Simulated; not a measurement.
Ligand exchange: CH4OZn + GaH(OH)2 → CH4O2Zn + GaH2(OH)

Species: CH4OZn `C[O][ZnH]`, singlet; GaH(OH)2, singlet; CH4O2Zn `C[O][Zn][OH]`, singlet; GaH2(OH), singlet. The partners trade H for OH: Zn–H and Ga–OH bonds give way to Zn–OH and Ga–H.

Shapes, held fixed at every level: PBE0-D4/def2-TZVP. Flexible molecules stand in one conformer, not always the lowest. Programs: an electronic-structure code. The zero-point and thermal change to 298 K, harmonic and unscaled (PBE0-D4/def2-TZVP), is -0.2 kJ/mol.

| level | kind | ΔH(298 K) (kJ/mol) |
| --- | --- | --- |
| HF/def2-SVP | Hartree–Fock | +50.2 |
| PBE-D4/def2-TZVPP | GGA | +40.4 |
| r2SCAN-D4/def2-TZVPP | meta-GGA | +43.2 |
| B3LYP-D4/def2-TZVPP | global hybrid | +42.6 |
| BHLYP-D4/def2-TZVPP | global hybrid | +44.0 |
| r2SCAN0-D4/def2-TZVPP | global hybrid | +44.5 |
| wB97X-V/def2-TZVPP | range-separated hybrid | +41.0 |

wB97X-V/def2-TZVPP gives ΔH(298 K) = +41.0 kJ/mol; the levels span +40.4 to +50.2. The median of the levels is +43.2. No measured value is set beside it here. Relativity is left out for Ga, Zn.

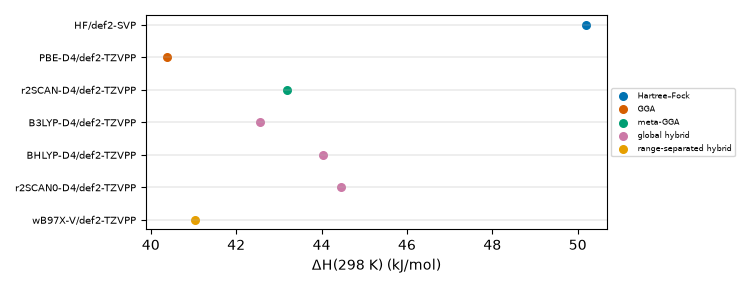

The values of the table, level by level.

Timing: 32 timed runs behind this (inputs of 5 to 8 atoms) took 1 to 81 s of wall time each (median 2.8 s), on 2 to 4 threads of AMD EPYC 7R13 or Arm Neoverse V1 (where recorded). Some hosts were shared, and the program was a development build.
